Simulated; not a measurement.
# Vibrational modes of PtTeSe

A single layer of PtTeSe with a hexagonal cell, 2.7 Å from its lowest to its highest nuclei, with a = 3.841 Å in the plane. The arrows show how the atoms move in three of the vibrations at the zone centre; half a period later all arrows turn round. Modes computed with PBEsol by linear response (a plane-wave cutoff of 420 eV and 9 × 9 × 1 k-points).

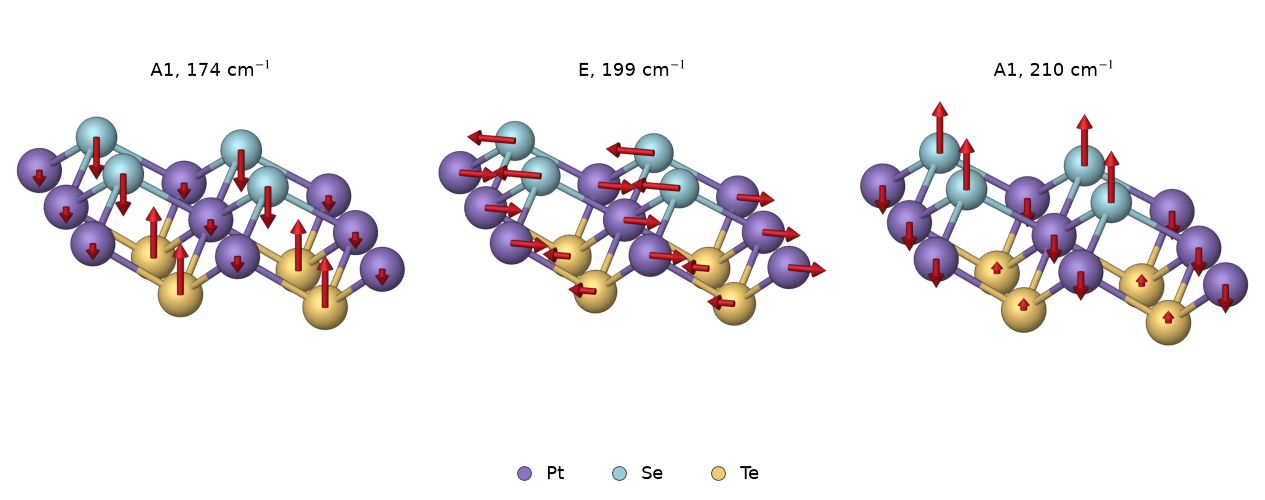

The A1 mode at 174 cm⁻¹: Te has 63 % of the kinetic energy. It is seen in Raman scattering. The E mode at 199 cm⁻¹ is twofold, so the motion can also point elsewhere; in it Pt has 49 % of the kinetic energy. It absorbs infrared light. The A1 mode at 210 cm⁻¹: Se has 54 % of the kinetic energy. It is seen in Raman scattering.

Run time: 14 min on 8 threads of Arm Neoverse V1, shared host (DFPT phonons and Raman tensors, PBEsol, TePtSe, 3 atoms, k-mesh 9×9×1, cutoff 420 eV).
